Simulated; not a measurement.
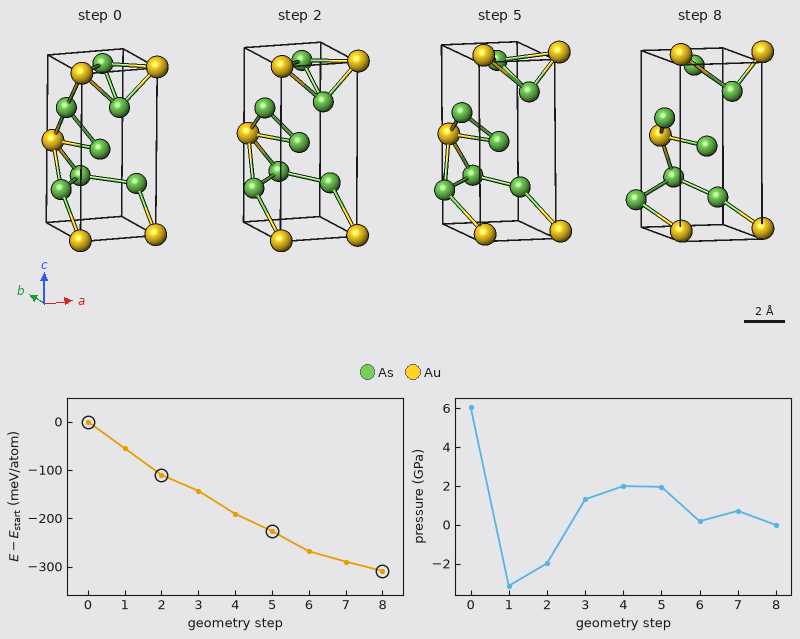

Frames of a relaxation of crystalline As$_{3}$Au (built on the Cu3Au (L1_2)_221 type) (coarse preliminary run), marked on the history of the run. Style: ball-and-stick. Shown: the cell of the calculation, slightly off an axis.

These are results of DFT PBE, scalar-relativistic, plane waves, PAW, not measurements.

Input file:
```yaml
crystal:
  lattice:
    - [-4.1246824133, 0.0484999266, 0.0215785342]
    - [0.0215785342, 0.0466288745, -4.2363215533]
    - [0.0969998533, -8.748260745, 0.093257749]
  atoms:
    - { symbol: As, position: [1.0324906406, 0.5157884637, 0.7399734059] }
    - { symbol: As, position: [1.0027202695, 0.5789966383, 0.244494058] }
    - { symbol: As, position: [0.4960235958, 0.4814634822, 0.9889111242] }
    - { symbol: As, position: [0.4658956293, 0.4766888055, 0.4799767178] }
    - { symbol: As, position: [0.5145329944, 1.025374594, 0.7787180285] }
    - { symbol: As, position: [0.4341107595, 0.9748772099, 0.2673538981] }
    - { symbol: Au, position: [0.0496514869, -0.0629234751, 0.4968915699] }
    - { symbol: Au, position: [0.004574624, 0.0097342814, 0.0036811974] }
basis:
  ecutwfc: 420
kpoints:
  mp_grid: { grid: [6, 6, 4] }
hamiltonian:
  xc: pbe
scf:
  occupations: { method: gaussian, width: 0.1 }
output:
  forces: true
  stress: true
  eigenvalues: true
relax:
  adjacent_minimum: "off"
  f_tol: 0.015
  max_steps: 120
  cell: { stress_tol: 0.15 }
```

Run as
```bash
dft run input.yaml --threads 1 --pin off --max-ram 2560MiB --backend cpu --events-out ev --progress --plain --runs-dir out
```

Q: What happens along the run?

A: The run was cut off at its time limit before the relaxation converged, so the last structure is only a point on the way. The energy falls by 309 meV per atom in 8 geometry steps. Largest force component: 1.1 eV/Å at the start, 0.3 eV/Å at the end. The pressure goes from 6.07 to −0.01 GPa. The atom that moves furthest relative to the cell is As2 (1.21 Å roughly along [−3 1 −1]). By element the largest moves are As 1.21 Å, Au 0.68 Å. The drawn cell changes as follows: a 4.125 → 4.401 Å (+6.7 %), b 4.237 → 4.398 Å (+3.8 %), c 8.749 → 9.408 Å (+7.5 %), α 91.2° → 97.6°, β 91.3° → 95.2°, γ 90.6° → 95.5°; the volume changes by +16.9 %. Among the contacts that change: As2–As4 2.821 → 4.499 Å, As1–Au8 3.086 → 4.438 Å, As1–As5 2.929 → 4.138 Å, As2–As6 3.139 → 4.265 Å. Bond angles that change, for instance: As2–Au8–As3 120.8° → 169.8°, As6–As2–Au8 119.8° → 162.3°, As2–Au8–As6 62.3° → 97.4°. The space group stays P1 (No. 1). From step 0 to 2: As2 moves most (0.32 Å), volume +10.8 %, energy −110 meV per atom. From step 2 to 5: As5 moves most (0.56 Å), volume −0.5 %, energy −116 meV per atom. From step 5 to 8: Au7 moves most (0.62 Å), volume +6.0 %, energy −82.5 meV per atom.

```csv
step,"E − E(0), meV/atom","largest force component, eV/Å","pressure, GPa","volume, Å³/atom"
0,0.00,1.0896,6.07,19.103
1,-55.15,0.5620,-3.15,21.252
2,-110.42,0.6198,-1.99,21.173
3,-143.16,0.6580,1.30,20.953
4,-190.89,0.4402,1.99,20.773
5,-226.63,0.7554,1.95,21.064
6,-268.47,0.4077,0.18,21.747
7,-289.70,0.3404,0.71,22.150
8,-309.15,0.2998,-0.01,22.335
```

Run time: the PBE cell relaxation behind this (8 atoms in its input) was stopped at its time limit after 15 min of wall time on one thread of Intel Xeon Platinum 8375C (Ice Lake), with a peak memory of 0.89 GiB. The host was shared with other jobs. The program was a development build.
